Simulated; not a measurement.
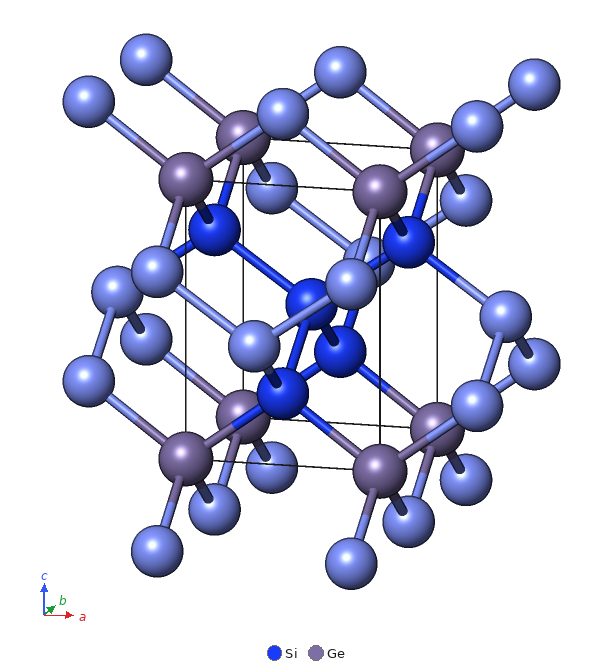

We look at a ball-and-stick model of the crystal slightly off an axis. Atoms at the boundary of the conventional unit cell (the box) are drawn once for each face, edge or corner they touch. Outside the box, the atoms bonded to those within are drawn, in fainter colours.

Si3Ge, space group P-4m2 (No. 115), a = 3.912 Å, b = 3.912 Å, c = 5.532 Å, α = 90.00°, β = 90.00°, γ = 90.00°. The model was built from a structure type filled with these elements by a generator (whether the compound takes this form wasn't checked). Earlier steps of the study may have refined or changed the cell and positions. It was the input of a calculation with the program.

This one geometry was computed with an electronic-structure code (DFT, plane waves, PAW) at three levels of theory: HSE06, PBE and r2SCAN.

Question: Which level gives the highest pressure at this volume, and what does that say about its equilibrium volume?

Answer: Highest: PBE (0.0 GPa), which points to the largest equilibrium volume. Lowest, with the smallest volume: HSE06 (-1.8 GPa) and r2SCAN (-1.8 GPa). Levels within 0.5 GPa of each other can't be told apart.

Question: How does the band gap change with the level of theory?

Answer: PBE: a gap of 0.38 eV, indirect; r2SCAN: a gap of 0.57 eV, indirect; HSE06: a gap of 0.93 eV, indirect.

Question: Collect the results in a table.

Answer:
| level | cutoff (eV) | k-mesh of the run's cell | gap (eV) | pressure (GPa) |
| --- | --- | --- | --- | --- |
| HSE06 | 420 | 6×6×4 | 0.93 | -1.8 |
| PBE | 420 | 10×10×6 | 0.38 | 0.0 |
| r2SCAN | 500 | 10×10×6 | 0.57 | -1.8 |

Gaps are taken on the k-mesh, the band path or extra points of each run.

Wall-clock times with 4 atoms in the input: PBE single point, 93 s; r2SCAN single point, 2.3 min; HSE06 single point, 16 min. They ran on one thread of Intel Xeon at 2.7 GHz. Launch command: `dft run input.yaml --threads 1 --pin off --max-ram 2560MiB --backend cpu --events-out ev --progress --plain --runs-dir out`. Each time covers all that its run computed. The hosts were shared with other jobs. The program was a development build.
